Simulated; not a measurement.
# MgBrF (1T monolayer (Janus)): the gap up the ladder of methods, part 2 of 2

What gap does each level of theory give for MgBrF (1T monolayer (Janus)), and in what time?

Density functionals, hybrids and G0W0, plane waves, PAW. Known limits of the many-body steps: finite bands, screening cutoff and k mesh; no spin-orbit coupling in G0W0; screening cutoff under 40 eV in some runs; crude mesh.

So far. Step 5 (PBE0 on the 6×6×1 mesh): Over mesh and listed points the gap is 4.479 eV, direct, at k = Γ. PBE0 against HSE06: 4.479 − 3.766 = +0.713 eV, with the same mesh, files and cutoff, and both edges at the same k points. Step 6 (G0W0@LDA, 6×6×1 mesh, 375 empty bands, screening to 70 …): Over 5 of 7 irreducible mesh points the G0W0 gap is 5.604 eV, direct, at k = Γ. The LDA gap of this run on the mesh is 2.515 eV.

In doubt: masses and optical values from hybrid runs of this build are listed as unsure, which bears on the screening that GW takes from such a start.

### 7. G0W0@HSE06, 6×6×1 mesh, 174 empty bands, screening to 42 eV

This step: G0W0 on HSE06, plane waves, PAW.

input.yaml reads:

```yaml
crystal:
  lattice:
    - [3.4137877791, 0.0, 0.0]
    - [-1.7068938896, 2.9564269398, 0.0]
    - [0.0, 0.0, 28.0]
  atoms:
    - { symbol: Mg, position: [0.0, 0.0, 0.5146408325] }
    - { symbol: F, position: [0.3333333333, 0.6666666667, 0.5432973803] }
    - { symbol: Br, position: [0.6666666667, 0.3333333333, 0.4567026197] }
  periodic: [true, true, false]
kpoints:
  mp_grid: { grid: [6, 6, 1] }
hamiltonian:
  xc: hse06
scf:
  occupations: { method: fixed }
gw:
  n_empty_bands: 174
  ecut_chi: 42.0
  qp_bands: [v2, c2]
  qp_kpoints: band_edges
  screening: { model: contour_deformation }
```

The run is started by

```sh
$ dft run input.yaml --threads 4 --pin off --max-ram 13824MiB --backend cpu --events-out ev --progress --plain --runs-dir out
```

Numbers of over 12 decimals in the logs are rounded to 6 here.

The program printed:

```text
[...]
Crystal: 3 atoms, lattice volume = 282.593 Å³
Basis set: ecut = 420 eV, 5517 PW (Γ)
Bands: 16, of which v1, the nominal top of the filled ones, is band 12 counted from 1 (11 counted from 0)
Symmetry: 6 space group operations
[...]
k-points: 7 of 36 (time reversal used)
[...]
SCF iter   1: F=—  HF=-5519.347095 eV  |F-HF|=—  |Δ(HF+E_count)|=         —  Δρ=1.19e-3  dr2=1.79e-2  ethr=1.77e-3  ⟨swp⟩=14.0  Hψ=716  notcnv=0
[...]
1    13     -1.8435    -4.0834    -1.7551    -7.0539  0.9173    -0.6211    -0.6281  root
     1    14     -0.2660    -0.7242    -0.4689    -1.4024  0.9742    -0.0567    -0.0567  root
[...]
5    11     -8.3600   -20.1127     1.9516   -16.9581  0.8546    -9.5740    -9.5630  root
     5    12     -8.1427   -19.7778     2.0124   -16.6500  0.8493    -9.2683    -9.2582  root
     5    13      0.7822    -5.0729    -2.0931    -8.6189  0.9025     2.2478     2.2351  root
     5    14      1.8236    -4.4393    -2.0826    -7.8241  0.9013     3.1356     3.1258  root
[key lines of the parts left out:]
Free energy (F): -5521.496071 eV
Fermi energy:    -6.216021 eV
```

Run time: 2.8 min. Hardware: 4 threads of Arm Neoverse V1, shared host; peak memory 3.1 GiB.

This step gave:

```
bands summed                                    : 186
plane waves in the screening matrix             : 167
G0W0 gap over the corrected points              : 5.883 eV
k of the valence top                            : 0, 0, 0
k of the conduction bottom                      : 0, 0, 0
starting gap on the mesh                        : 3.766 eV
Z at the valence top                            : 0.8611
Z at the conduction bottom                      : 0.9168
least direct G0W0 gap over the corrected points : 5.883 eV
```

Over 5 of 7 irreducible mesh points the G0W0 gap is 5.883 eV, direct, at k = Γ. The HSE06 gap of this run on the mesh is 3.766 eV. The two states that bound the G0W0 gap lie that far apart at the start, so the correction of the gap is 5.883 − 3.766 = +2.117 eV. G0W0@HSE06 against G0W0@LDA with 186 bands (a further run, in the table below): 5.883 − 5.418 = +0.465 eV, with the same mesh, files and cutoffs, and both edges at the same k points.

### 8. The ladder

Each gap is the least one over the points named; times are wall times on shared hosts, not benchmarks. A G0W0 time includes the run's own self-consistent start. Runs with listed points see these and the mesh alone, so an edge that moves elsewhere is missed. Rows marked * are further runs, not shown as steps, whose inputs differ from the G0W0 step on the same start in the columns given; solver thresholds can differ too.

```csv
level,mesh,"files, cutoff","bands summed, screening",points,gap (eV),valence top,conduction bottom,least direct gap (eV),time
LDA,6×6×1,"soft_2 PAW, 420 eV",-,mesh and path,2.515,Γ,Γ,2.515,3 s
LDA+SOC,9×9×1,"soft_2 PAW, 420 eV",-,mesh and path,2.322,Γ,Γ,2.322,21 s
HSE06,6×6×1,"soft_2 PAW, 420 eV",-,mesh and listed points,3.766,Γ,Γ,3.766,50 s
PBE0,6×6×1,"soft_2 PAW, 420 eV",-,mesh and listed points,4.479,Γ,Γ,4.479,54 s
G0W0@LDA*,6×6×1,"soft_2 PAW, 420 eV","73, 21 eV",5 of 7 irreducible mesh points,5.380,Γ,Γ,5.380,11 s
G0W0@LDA*,6×6×1,"soft_2 PAW, 420 eV","186, 42 eV",5 of 7 irreducible mesh points,5.418,Γ,Γ,5.418,33 s
G0W0@LDA,6×6×1,"soft_2 PAW, 420 eV","387, 70 eV",5 of 7 irreducible mesh points,5.604,Γ,Γ,5.604,2.2 min
G0W0@LDA*,6×6×1,"soft_2 PAW, 420 eV","702, 105 eV",5 of 7 irreducible mesh points,5.814,Γ,Γ,5.814,8.6 min
G0W0@LDA*,9×9×1,"soft_2 PAW, 420 eV","186, 42 eV",9 of 12 irreducible mesh points,5.432,Γ,Γ,5.432,1.8 min
G0W0@LDA*,3×3×1,"soft_2 PAW, 420 eV","186, 42 eV",2 of 3 irreducible mesh points,5.057,Γ,Γ,5.057,9.4 s
G0W0@HSE06,6×6×1,"soft_2 PAW, 420 eV","186, 42 eV",5 of 7 irreducible mesh points,5.883,Γ,Γ,5.883,2.8 min
```

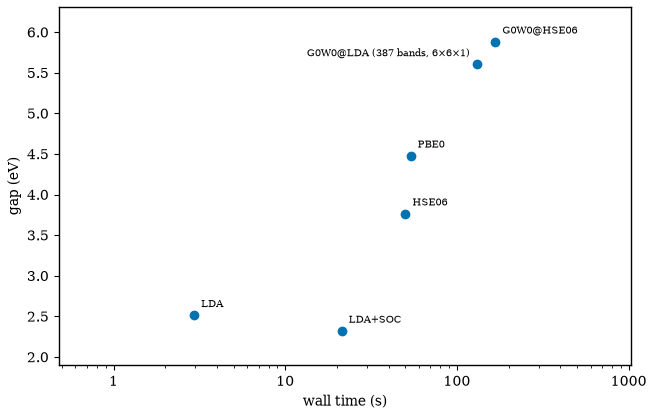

Gap against wall time for the runs shown as steps.

### 9. What came out

- LDA, over mesh and path: 2.515 eV
- LDA+SOC, over mesh and path: 2.322 eV
- HSE06, over mesh and listed points: 3.766 eV
- PBE0, over mesh and listed points: 4.479 eV
- G0W0@LDA (387 bands, 6×6×1), over 5 of 7 irreducible mesh points: 5.604 eV
- G0W0@HSE06, over 5 of 7 irreducible mesh points: 5.883 eV
- known limits: finite bands, screening cutoff and k mesh; no spin-orbit coupling in G0W0; screening cutoff under 40 eV in some runs; crude mesh

What this shows: The rows run from 2.322 eV (LDA+SOC) to 5.883 eV (G0W0@HSE06). They differ in mesh, bands and screening cutoff of G0W0 and the points over which the gap was sought as well as in level, so only pairs that share these are like for like. HSE06 against LDA: 3.766 − 2.515 = +1.251 eV, with the same mesh, files and cutoff, and both edges at the same k points. PBE0 against HSE06: 4.479 − 3.766 = +0.713 eV, with the same mesh, files and cutoff, and both edges at the same k points. G0W0@HSE06 against G0W0@LDA with 186 bands: 5.883 − 5.418 = +0.465 eV, with the same mesh, files and cutoffs, and both edges at the same k points. G0W0@LDA (387 bands, 6×6×1) moves the gap of its own start on the mesh by 5.604 − 2.515 = +3.089 eV, between the same two levels. Both edges that LDA shows over mesh and path lie at k points where levels were corrected. Levels at other points were not corrected, so a lower G0W0 gap elsewhere in the zone is not ruled out. G0W0@HSE06 moves the gap of its own start on the mesh by 5.883 − 3.766 = +2.117 eV, between the same two levels. Both edges that HSE06 shows over mesh and listed points lie at k points where levels were corrected. Levels at other points were not corrected, so a lower G0W0 gap elsewhere in the zone is not ruled out. What spin-orbit coupling does to the G0W0 levels was not computed, so no sum with the G0W0 gap is formed. For G0W0@LDA: from 73 bands and 21 eV to 702 bands and 105 eV the gap moves by 5.814 − 5.380 = +0.434 eV (rung by rung 5.380, 5.418, 5.604, 5.814 eV); bands and screening cutoff rise together, so their parts are not told apart. A line in one over the bands through the two highest rungs gives 5.814 + (5.814 − 5.604) × 387 / (702 − 387) = 6.072 eV, and through the pair below 5.604 + (5.604 − 5.418) × 186 / (387 − 186) = 5.776 eV. The two differ by 0.296 eV, not under the 0.030 eV asked, so the law does not hold well over these rungs and the limit is not known. The other G0W0 rows are shown at one basis each (186 bands), so their distance from the limit is not known here. With the 9×9×1 mesh in place of the 6×6×1 mesh and all else as in the G0W0@LDA row with 186 bands, the gap differs by 5.432 − 5.418 = +0.014 eV, and that of the start by 2.517 − 2.515 = +0.002 eV. With the 3×3×1 mesh in place of the 6×6×1 mesh and all else as in the G0W0@LDA row with 186 bands, the gap differs by 5.057 − 5.418 = −0.361 eV, and that of the start by 2.468 − 2.515 = −0.047 eV. The G0W0 runs are scalar-relativistic. G0W0 is shown with one set of atomic data (soft_2 PAW), so the error from the files is not known here. A screening cutoff under 40 eV is crude: G0W0@LDA with 73 bands at 21 eV. The 3×3×1 mesh is crude for this cell: the images of its supercell lie only 10 Å apart.

[Paths, hosts, dates, memory and timing lines, banners, echoed tables and standing remarks are left out of the program output.]

[Logs are printed without paths, hosts, clocks, repeated set-up lines and the standing remarks that a program may print on its own settings, such as how far it seeks lower states.]

[Runs of the session that timed out or met a known fault of the program may be left out.]

[Cells called generated may have been cut or substituted from an entry of the Crystallography Open Database or the Materials Project.]

[Hosts, paths, dates, database ids (printed as entryN), source tags and the programs' standing remarks are cut or masked in the printed files.]
